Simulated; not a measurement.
# From LDA to G0W0: PtSe2/PtSe2 (1T multilayer), part 2 of 3

How far does one-shot GW move the LDA gap of PtSe2/PtSe2 (1T multilayer)?

LDA, then G0W0 on it, plane waves, PAW. Known limits of the many-body steps: finite bands, screening cutoff and k mesh; no spin-orbit coupling in G0W0; no spin polarisation; screening cutoff under 40 eV in some runs.

So far. Step 2 (Relaxation): The program's warnings for this run: band table not solved further.

## 3. Bands along the symmetry lines

Level of this step: DFT, LDA, plane waves, PAW.

Levels along a band path and on the mesh show where this functional puts the band edges.

The cell differs from the one that the last finished run ended in (c 43.900 → 37.900 Å).

Input file input.yaml:

```yaml
crystal:
  lattice:
    - [3.707607627, 0.0, 0.0]
    - [-1.8538038135, 3.2108823923, 0.0]
    - [0.0, 0.0, 37.9]
  atoms:
    - { symbol: Pt, position: [0.0, 0.0, 0.4372229916] }
    - { symbol: Se, position: [0.3333333333, 0.6666666667, 0.4704686262] }
    - { symbol: Se, position: [0.6666666667, 0.3333333333, 0.4032455286] }
    - { symbol: Pt, position: [0.0, 0.0, 0.5627770084] }
    - { symbol: Se, position: [0.3333333333, 0.6666666667, 0.5967544714] }
    - { symbol: Se, position: [0.6666666667, 0.3333333333, 0.5295313738] }
  periodic: [true, true, false]
kpoints:
  mp_grid: { grid: [6, 6, 1] }
  band_path:
    path:
      - [0, 0, 0]
      - [0.5, 0, 0]
      - [0.3333333333333, 0.3333333333333, 0]
      - [0, 0, 0]
    npoints: 10
hamiltonian:
  xc: lda
scf:
  occupations: { method: fermi_dirac, width: 0.02 }
  n_extra_bands: 6
output:
  eigenvalues: true
  forces: true
  stress: true
  write_density: true
  write_potential: true
  elf: true
  volumetric_format: npy
```

On the command line:

```console
dft run input.yaml --threads 3 --pin off --max-ram 92160MiB --backend cuda --events-out ev --progress --plain --runs-dir out --devices 1 --max-vram 13GiB
```

Numbers of over 12 decimals in the logs are rounded to 6 here.

Output:

```text
[...]
GPUs: using 1 of 1 available (devices: 1).
[...]
GPU FFT provider: cuFFT
GPU libraries: cuBLAS 13.8.2, cuFFT 12.4.0, cuSOLVER 12.3.4
Crystal: 6 atoms, lattice volume = 451.188 Å³
Basis set: ecut = 420 eV, 8827 PW (Γ)
Bands: 56, of which v1, the nominal top of the filled ones, is band 50 counted from 1 (49 counted from 0)
Symmetry: 12 space group operations
[...]
k-points: 7 of 36
[...]
GPU buffer pool allocated for 160000 grid points (all kernels)
[...]
SCF iter   1: F=—  HF=-46025.308550 eV  |F-HF|=—  |Δ(HF+E_count)|=         —  Δρ=3.03e-3  dr2=8.88e-2  ethr=1.77e-3  ⟨swp⟩=14.3  Hψ=2306  notcnv=0
[...]
SCF iter   8: F=-46025.285541 eV  HF=-46025.285541 eV  |F-HF|=1.18e-8  |Δ(HF+E_count)|=   1.91e-7  Δρ=2.94e-6  dr2=5.90e-8  ethr=1.00e-10  ⟨swp⟩=23.7  Hψ=4408  notcnv=0
SCF 1 converged in 8 iterations: F = -46025.285541 eV  dr2 = 5.90e-8
[...]
NSCF: frozen V_eff on 31 k-points
WARN: The output density's exchange-correlation potential varies sharply where the density is thin. Do not read a vacuum level from v_tot or v_xc, or from such a field of the output density. On a cell that repeats whose density bears no net charge and no dipole along the vacuum's axis use v_es (v_loc + v_h of the components); under efield.dipole_correction with no amplitude use v_es + v_field, which holds any externa [...]
SCF converged after 8 iterations
Free energy (F): -46025.285541 eV
[...]
Internal energy: -46025.285541 eV  (E = F + TS)
E sigma→0 (E₀):  -46025.285541 eV
Entropy (-TS):   -0.000000 eV (-0.000 meV/atom)
Fermi energy:    -4.930615 eV
[...]
--- Forces (eV/Å), atoms counted from 1 ---
  atom   1  Pt     0.00000000     0.00000000    -0.00465263
  atom   2  Se     0.00000000     0.00000000     0.00125371
  atom   3  Se    -0.00000000    -0.00000000     0.00078154
  atom   4  Pt     0.00000000    -0.00000000     0.00465263
  atom   5  Se    -0.00000000     0.00000000    -0.00078154
  atom   6  Se     0.00000000    -0.00000000    -0.00125371
  max |Σ_I F_I| component: 1.04e-17 eV/Å
--- 2D stress c σ (N/m, compression-positive) ---
        0.002860      -0.000000       0.000000
       -0.000000       0.002860       0.000000
        0.000000       0.000000       0.000000
  P = ½ c Tr σ = 0.0029 N/m
--- Band table (eV; the first three rows and the last of 7) ---
  k-point 0: bands = [... 46 lower, -6.3817, -5.9793, -5.9793, -5.2287, -3.3238, -3.3238, -2.6763, -2.6763, ... 2 higher]
  k-point 1: bands = [... 46 lower, -6.4308, -6.1208, -6.0140, -5.3949, -4.1478, -3.7808, -3.7122, -2.9234, ... 2 higher]
  k-point 2: bands = [... 46 lower, -7.1796, -6.9896, -6.7790, -5.9648, -4.5409, -3.8055, -3.5273, -2.8938, ... 2 higher]
  k-point 6: bands = [... 46 lower, -7.3044, -7.3044, -6.8052, -6.8052, -4.6035, -4.6035, -3.2884, -3.2884, ... 2 higher]
```

The job ended after 16 s (1 × NVIDIA H100 80GB HBM3 (shared by 6 runs) with 3 threads of AMD EPYC 7R13 (Zen 3), shared host; peak memory 1 GiB; 19 s of CPU time).

Numbers from this step:

```yaml
filled_bands: 50
gap: 0.1466 eV
valence_top_at: k = (0.100, 0.000, 0.000)
conduction_bottom_at: k = (0.250, 0.000, 0.000)
least_direct_gap: 0.7458 eV
cell_height: 37.9 Å
thickness_between_outer_atoms: 7.334 Å
ionisation_potential_top_face: 4.945 eV
electron_affinity_top_face: 4.798 eV
```

Over mesh and path the gap is 0.147 eV, from k = (0.100, 0.000, 0.000) to k = (0.250, 0.000, 0.000). The least direct gap found is 0.746 eV, at k = (0.100, 0.100, 0.000). The program's warnings for this run: xc potential rough in thin density.

The electronic bands at the labelled points (eV, zero at the top of the highest nominally filled band):

| point | band 47 | band 48 | band 49 | band 50 | band 51 | band 52 | band 53 | band 54 |
| --- | --- | --- | --- | --- | --- | --- | --- | --- |
| Γ | -1.44 | -1.03 | -1.03 | -0.28 | 1.62 | 1.62 | 2.27 | 2.27 |
| M | -3.07 | -2.87 | -2.83 | -1.74 | 1.03 | 1.22 | 1.67 | 2.21 |
| K | -2.36 | -2.36 | -1.86 | -1.86 | 0.34 | 0.34 | 1.66 | 1.66 |
| Γ | -1.44 | -1.03 | -1.03 | -0.28 | 1.62 | 1.62 | 2.27 | 2.27 |

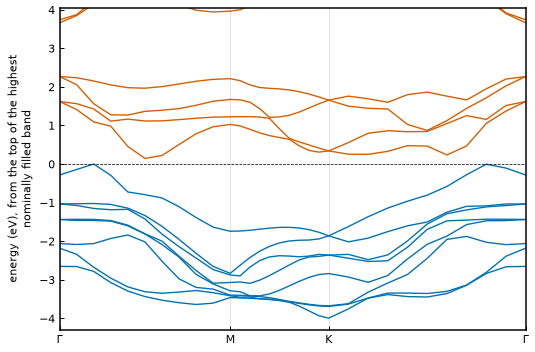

Electronic bands along the path; lines of filled and empty bands in two colours.

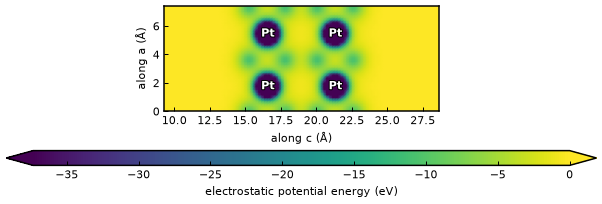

Electrostatic potential energy in the ca plane at fractional y = 0.000, with atoms of Pt within 0.2 Å of it. With pseudopotentials it is smooth inside the atoms' cores, unlike the true potential. The map starts off the cell's origin, so that atoms lie inside it. The far vacuum is left out of the map.

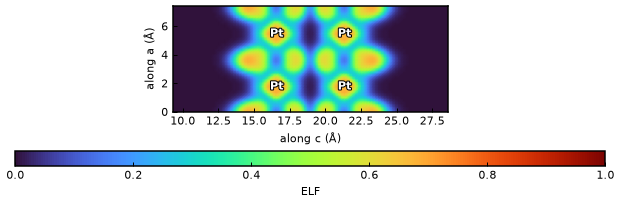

ELF in the ca plane at fractional y = 0.000, with atoms of Pt within 0.2 Å of it. It is the smooth field of the valence electrons, not physical close to the nuclei. The map starts off the cell's origin, so that atoms lie inside it. The far vacuum is left out of the map.

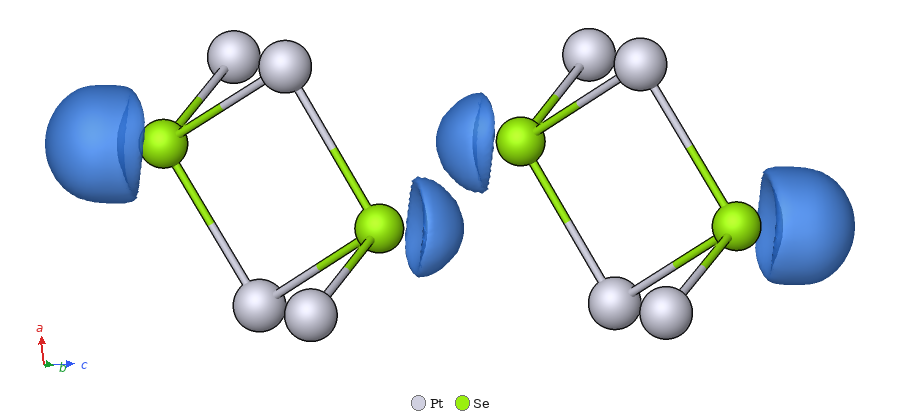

Surface of ELF = 0.81.

## 4. The quasiparticle correction

G0W0 replaces the xc potential by a self-energy built once from the orbitals of the start. Levels are corrected in the window of bands that the input names, at points of the mesh.

This step: G0W0 on LDA, plane waves, PAW.

input.yaml, the sections that differ from step 3:

```yaml
kpoints:
  mp_grid: { grid: [6, 6, 1] }
scf:
  occupations: { method: fixed }
  convergence: { dr2_threshold: 1.0e-10 }
gw:
  n_empty_bands: 600
  ecut_chi: 70.0
  qp_bands: [v2, c2]
  qp_kpoints: band_edges
  screening: { model: contour_deformation }
# crystal, hamiltonian: as in step 3
# output: removed
```

Output:

```text
GPUs: using 1 of 1 available (devices: 1).
[...]
GPU FFT provider: cuFFT
GPU libraries: cuBLAS 13.8.2, cuFFT 12.4.0, cuSOLVER 12.3.4
Crystal: 6 atoms, lattice volume = 451.188 Å³
Basis set: ecut = 420 eV, 8827 PW (Γ)
Bands: 60, of which v1, the nominal top of the filled ones, is band 50 counted from 1 (49 counted from 0)
Symmetry: 12 space group operations
[...]
k-points: 7 of 36
[...]
GPU buffer pool allocated for 160000 grid points (all kernels)
[...]
SCF iter   1: F=—  HF=-46025.309335 eV  |F-HF|=—  |Δ(HF+E_count)|=         —  Δρ=3.00e-3  dr2=9.02e-2  ethr=1.77e-3  ⟨swp⟩=7.1  Hψ=1667  notcnv=0  defer=54
[...]
SCF iter  13: F=-46025.285541 eV  HF=-46025.285541 eV  |F-HF|=5.24e-10  |Δ(HF+E_count)|=  1.75e-10  Δρ=2.17e-8  dr2=1.27e-11  ethr=1.00e-12  ⟨swp⟩=2.4  Hψ=992  notcnv=0
SCF 1 converged in 13 iterations: F = -46025.285541 eV  dr2 = 1.27e-11
[...]
the band table was solved once the SCF had ended and its energy, with any forces and stress, was formed, with the checks that follow a solve (2089 applications of the Hamiltonian). They found nothing against the state; the energy, forces and stress were not computed again (output.eigenvalues in the input reference)
[...]
G₀W₀ screening: q 1/7
[... further progress lines ...]
[...]
SCF converged after 13 iterations
Free energy (F): -46025.285541 eV
[...]
Internal energy: -46025.285541 eV  (E = F + TS)
E sigma→0 (E₀):  -46025.285541 eV
Fermi energy:    -5.228764 eV
[...]
--- Band table (eV; the first three rows and the last of 7) ---
  k-point 0: bands = [... 46 lower, -6.3818, -5.9794, -5.9794, -5.2288, -3.3239, -3.3239, -2.6765, -2.6765, ... 6 higher]
  k-point 1: bands = [... 46 lower, -6.4309, -6.1209, -6.0141, -5.3950, -4.1479, -3.7809, -3.7123, -2.9235, ... 6 higher]
  k-point 2: bands = [... 46 lower, -7.1798, -6.9897, -6.7791, -5.9649, -4.5410, -3.8056, -3.5274, -2.8939, ... 6 higher]
  k-point 6: bands = [... 46 lower, -7.3045, -7.3045, -6.8053, -6.8053, -4.6036, -4.6036, -3.2885, -3.2885, ... 6 higher]
  ° read free of the cell's end (the report's vacuum.weakly_bound_levels)
--- G₀W₀: contour deformation, 8 samples at zero and on the imaginary axis and 1 off it, 36 q-points, 600 empty bands' worth ---
  eigenvalues of the whole cell's RPA ε∞ on this k-mesh (on a slab, of 1 + 4πα/V) = 1.2443, 6.3256, 6.3256; static W/v taken at q = 0 is 0.337987
  gw.qp_kpoints: band_edges: 6 of 7 stored k-points solved, in 1 pass; an edge of the gap read off the rows below is read off those points alone
    valence top: of the k-points left out ik 3 came nearest to being solved in a further pass, in band 50 (counted from 1, as in the quasiparticle table): it holds the edge there only if its correction is more favourable than any solved in that band by at least 1.441 eV; those differ by 0.150 eV
    conduction bottom: of the k-points left out ik 3 came nearest to being solved in a further pass, in band 51 (counted from 1, as in the quasiparticle table): it holds the edge there only if its correction is more favourable than any solved in that band by at least 0.631 eV; those differ by 0.055 eV
    ik  band        ε_KS         Σx   Σc(E_QP)       V_xc       Z   E_QP_lin       E_QP  E_QP is
     0    49     -5.9794   -17.8441     1.2619   -16.6326  0.7240    -5.9290    -5.9290  root
     0    50     -5.2288   -16.3105     0.3448   -16.1172  0.7308    -5.0777    -5.0772  root
     0    51     -3.3239   -17.2087    -2.7183   -20.5825  0.7092    -2.6510    -2.6684  root
     0    52     -3.3239   -17.2087    -2.7183   -20.5825  0.7092    -2.6510    -2.6684  root
     1    49     -6.0141   -19.4595     1.6155   -17.8948  0.7228    -5.9633    -5.9632  root
     1    50     -5.3950   -19.2568     0.8747   -18.5505  0.7285    -5.2273    -5.2266  root
     1    51     -4.1479   -16.8956    -2.4756   -19.9933  0.7271    -3.5088    -3.5257  root
     1    52     -3.7809   -15.7034    -2.7209   -19.0428  0.7249    -3.1438    -3.1624  root
     2    49     -6.7791   -21.2895     2.3198   -18.9897  0.7096    -6.7593    -6.7592  root
     2    50     -5.9649   -18.8378     1.4309   -17.4519  0.7191    -5.9199    -5.9198  root
     2    51     -4.5410   -17.3956    -2.5573   -20.6172  0.7239    -3.8580    -3.8767  root
     2    52     -3.8056   -16.6030    -2.8511   -20.1043  0.7129    -3.1364    -3.1554  root
     4    49     -6.4467   -20.8714     2.2095   -18.6721  0.7047    -6.4365    -6.4365  root
     4    50     -5.7513   -19.6964     1.4407   -18.3413  0.7228    -5.6659    -5.6657  root
     4    51     -4.4802   -16.7982    -2.6831   -20.1585  0.7253    -3.7850    -3.8030  root
     4    52     -4.1010   -15.7462    -2.7799   -19.1458  0.7226    -3.4643    -3.4813  root
     5    49     -6.9426   -24.0417     3.0795   -20.9781  0.6930    -6.9267    -6.9267  root
     5    50     -6.2917   -21.4794     2.1382   -19.3885  0.7138    -6.2446    -6.2444  root
     5    51     -4.4540   -17.1924    -2.7400   -20.6030  0.7223    -3.7644    -3.7835  root
     5    52     -3.9534   -16.7335    -3.0409   -20.4528  0.7110    -3.2561    -3.2750  root
     6    49     -6.8053   -24.0652     3.0374   -21.0460  0.6962    -6.7871    -6.7871  root
     6    50     -6.8053   -24.0652     3.0374   -21.0460  0.6962    -6.7871    -6.7871  root
     6    51     -4.6036   -17.0409    -2.7908   -20.5091  0.7237    -3.9067    -3.9262  root
     6    52     -4.6036   -17.0409    -2.7908   -20.5091  0.7237    -3.9067    -3.9262  root
```

The job ended after 78 s (1 × NVIDIA H100 80GB HBM3 (shared by 6 runs) with 3 threads; peak memory 2.4 GiB; 2 min of CPU time).

This step gave:

```
bands summed                                    : 650
plane waves in the screening matrix             : 645
q-points in the mesh                            : 36
G0W0 gap over the corrected points              : 1.151 eV
k of the valence top                            : 0, 0, 0
k of the conduction bottom                      : 0.3333, 0.3333, 0
starting gap on the mesh                        : 0.6251 eV
Z at the valence top                            : 0.7308
Z at the conduction bottom                      : 0.7237
least direct G0W0 gap over the corrected points : 1.701 eV
```

Over 6 of 7 irreducible mesh points the G0W0 gap is 1.151 eV, from k = Γ to k = (0.333, 0.333, 0.000). The LDA gap of this run on the mesh is 0.625 eV. The two states that bound the G0W0 gap lie that far apart at the start, so the correction of the gap is 1.151 − 0.625 = +0.526 eV. The start of this run differs from the step before in occupations.

Labels follow the order of the start: v1 is the top filled band, c1 the lowest empty one; levels that stay degenerate share a row, the window can cut a multiplet, doubted levels are not marked in this list, bands outside the window were not corrected, and the list may be a part of the corrected levels. The levels before and after the correction (eV, zero at the valence-band top of each column):

|  | conduction bottom | valence top |
| --- | --- | --- |
| Kohn-Sham | 0.63 | 0.00 |
| G0W0 | 1.15 | 0.00 |

|  | level | occupation | energy (eV) |
| --- | --- | --- | --- |
| Kohn-Sham | Γ v2 | 2 | -0.751 |
| Kohn-Sham | Γ v1 | 2 | 0.000 |
| Kohn-Sham | Γ c1-c2 | 0 | 1.905 |
| Kohn-Sham | (0.333 0.333 0) v2-v1 | 2 | -1.577 |
| Kohn-Sham | (0.333 0.333 0) c1-c2 | 0 | 0.625 |
| G0W0 | Γ v2 | 2 | -0.852 |
| G0W0 | Γ v1 | 2 | 0.000 |
| G0W0 | Γ c1-c2 | 0 | 2.409 |
| G0W0 | (0.333 0.333 0) v2-v1 | 2 | -1.710 |
| G0W0 | (0.333 0.333 0) c1-c2 | 0 | 1.151 |

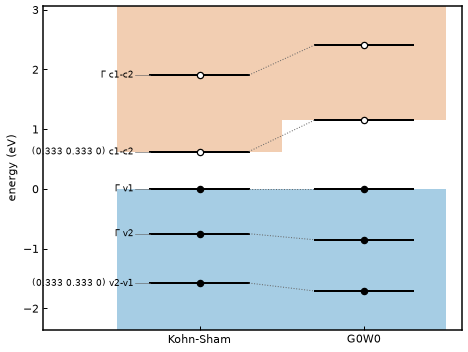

Levels before and after the correction. Shaded: valence and conduction bands. Filled marks are occupied levels, open marks empty ones.

The parts of the quasiparticle energy for the two states that bound the G0W0 gap, in eV on the run's own scale (QP = start + Σx + Σc − Vxc, with Σc at the quasiparticle energy):

| edge | k | band | start | Σx | Σc | Vxc | Z | QP |
| --- | --- | --- | --- | --- | --- | --- | --- | --- |
| valence top | Γ | 50 | −5.229 | −16.311 | 0.345 | −16.117 | 0.731 | −5.077 |
| conduction bottom | (0.333, 0.333, 0.000) | 51 | −4.604 | −17.041 | −2.791 | −20.509 | 0.724 | −3.926 |

[end of part 2 of 3]

[Paths, hosts, dates, memory and timing lines, banners, echoed tables and standing remarks are left out of the program output.]

[Logs are printed without paths, hosts, clocks, repeated set-up lines and the standing remarks that a program may print on its own settings, such as how far it seeks lower states.]

[Runs of the session that timed out or met a known fault of the program may be left out.]

[Cells called generated may have been cut or substituted from an entry of the Crystallography Open Database or the Materials Project.]

[Hosts, paths, dates, database ids (printed as entryN), source tags and the programs' standing remarks are cut or masked in the printed files.]
